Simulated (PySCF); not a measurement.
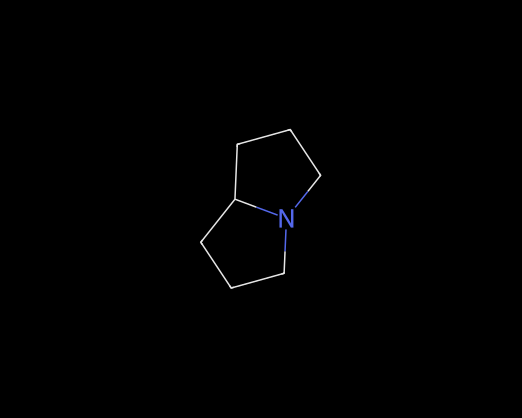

Skeletal drawing of a molecule.

> Write the SMILES.

C1CC2CCCN2C1

> Give the formula, hydrogens included.

C7H13N.

More results for the same structure follow; atom numbers are the same in all pictures, views and colours differ. The geometry was computed by an optimisation with PBE0-D3(BJ)/def2-SVP. No frequency run is at hand to confirm it as a minimum.

## Charges

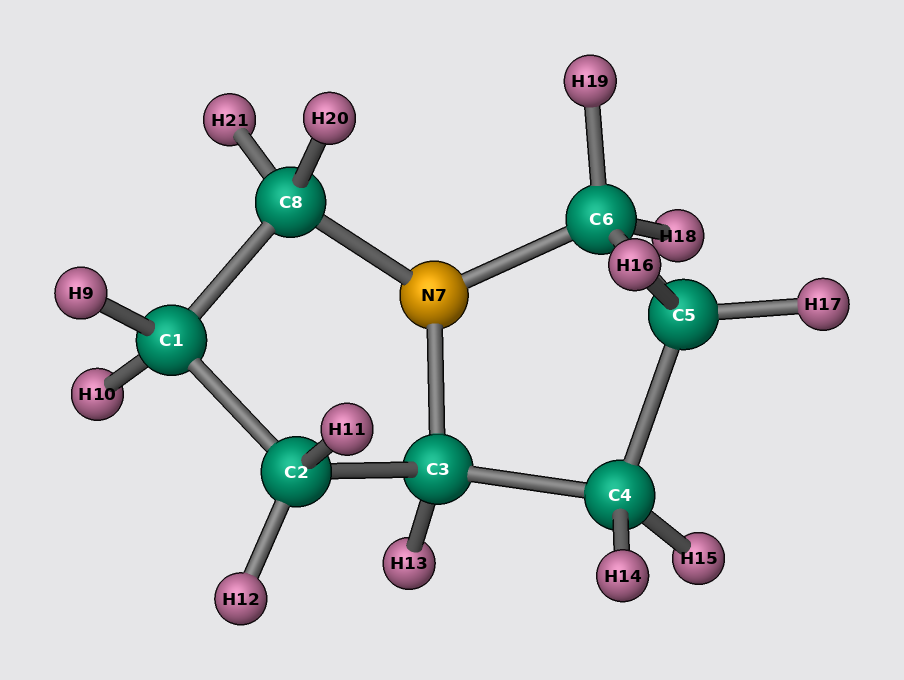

The questions are on IAO charges. No frequency run is at hand to confirm it as a minimum. Method: PBE0/pcSseg-1 in acetonitrile (IEF-PCM) (PySCF 2.14.0).

List the IAO charges.

| atom | value (e) |
| --- | --- |
| C1 | −0.26 |
| C2 | −0.26 |
| C3 | −0.02 |
| C4 | −0.27 |
| C5 | −0.27 |
| C6 | −0.15 |
| N7 | −0.31 |
| C8 | −0.15 |
| H9 | 0.14 |
| H10 | 0.13 |
| H11 | 0.13 |
| H12 | 0.14 |
| H13 | 0.12 |
| H14 | 0.14 |
| H15 | 0.13 |
| H16 | 0.13 |
| H17 | 0.14 |
| H18 | 0.12 |
| H19 | 0.14 |
| H20 | 0.10 |
| H21 | 0.13 |

## NMR shielding

The questions are on isotropic NMR shieldings of the C atoms. No frequency run is at hand to confirm it as a minimum. Properties computed with GIAO PBE0/pcSseg-1 NMR shielding, non-relativistic, IEF-PCM dimethylsulfoxide (PySCF 2.14.0).

Give the isotropic NMR shieldings of the C atoms atom by atom.

```json
{"atom": "C1", "σ (ppm)": "155.2"}
{"atom": "C2", "σ (ppm)": "149.0"}
{"atom": "C3", "σ (ppm)": "118.8"}
{"atom": "C4", "σ (ppm)": "151.5"}
{"atom": "C5", "σ (ppm)": "161.7"}
{"atom": "C6", "σ (ppm)": "129.0"}
{"atom": "C8", "σ (ppm)": "126.7"}
```

## Bond orders

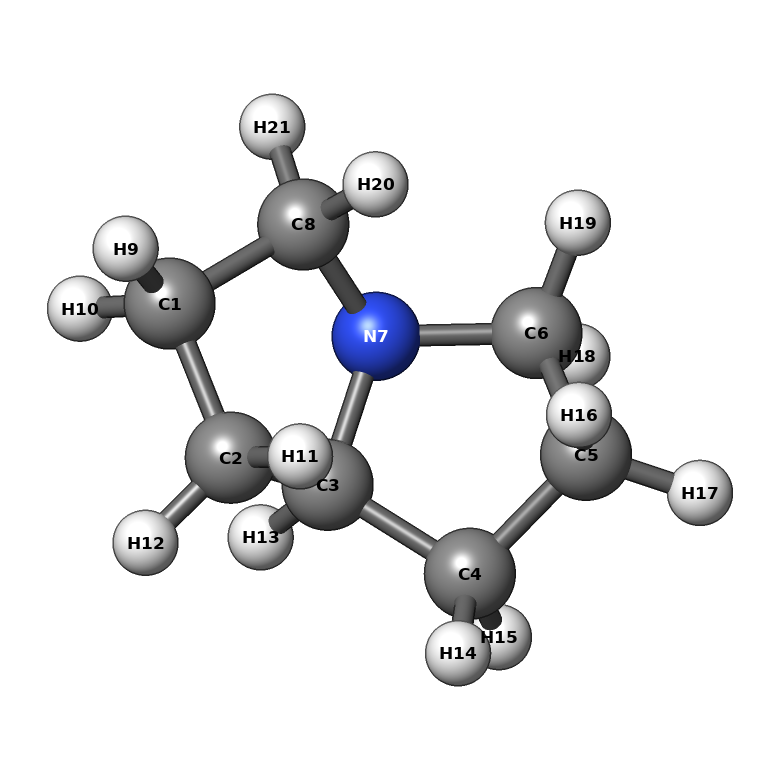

Every bond is drawn as one stick. No frequency run is at hand to confirm it as a minimum. Computed with PBE0/pcSseg-1 in acetonitrile (IEF-PCM) (PySCF 2.14.0).

List the Mayer bond orders of C1–C2, C1–C8, C2–C3, C3–C4, C3–N7, C4–C5, C5–C6, C6–N7, N7–C8 (bonds between heavy atoms, one of each equivalent set).

```
 bond  Mayer order  length (Å)
C1–C2         1.04       1.524
C1–C8         1.03       1.524
C2–C3         0.99       1.530
C3–C4         1.02       1.538
C3–N7         0.93       1.476
C4–C5         1.02       1.526
C5–C6         1.02       1.529
C6–N7         0.97       1.452
N7–C8         0.94       1.454
```

Wall times with 21 atoms in the input: PBE0/pcSseg-1 NMR shielding (2 runs), 54 to 56 s each; PBE0-D3(BJ)/def2-SVP geometry optimisation, 3.3 min. They ran on one thread (processor not recorded). Each time covers all that its run computed.
